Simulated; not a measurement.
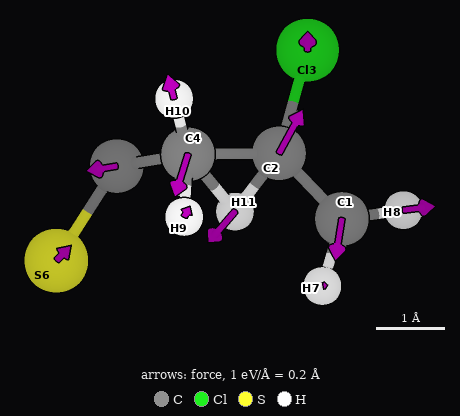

Starting geometry of C$_{4}$H$_{5}$ClS with the computed forces as purple arrows. A ball-and-stick model, seen face on.

The run was meant to prepare an end point of a later path (hydrogen shift) calculation, from a guessed geometry; whether the relaxed structure still is that end point isn't judged here.

All numbers below come from RKS BLYP-D4/def2-SVP. Settings: no spin polarisation; force threshold 0.02 eV/Å; at most 50 steps.

What follows when this structure is relaxed?

It isn't relaxed: the largest force vector, on an H atom, is 4.36 eV/Å. The final displacements have little in common with the starting forces (cosine between the two patterns 0.02). After 39 accepted moves (40 points after the start) the energy has fallen by 172.5 kcal/mol. The largest force component goes from 3.6 to 0.0044 eV/Å. The line search rejected the trial step at point 32 of the run, counted from 0. An H atom moves most after the best rigid fit: 2.16 Å. Largest moves by element: H 2.16 Å, Cl 1.74 Å, S 1.43 Å, C 1.20 Å. Near-neighbour distances that change, for instance: Cl–S 4.850 → 2.998 Å, C–Cl 1.707 → 3.304 Å, C–Cl 3.309 → 1.794 Å, C–Cl 2.608 → 3.776 Å. New bonds form: C–Cl (3.31 → 1.79 Å). Bonds break: C–Cl (1.71 → 3.30 Å). Bond angles that change, for instance: C–C–H 60.3° → 115.1°, C–C–H 80.5° → 120.3°, C–C–C 130.1° → 124.6°. Cost: 3.9 min on 2 threads of Arm Neoverse N1 (shared host), peak memory 0.26 GiB.
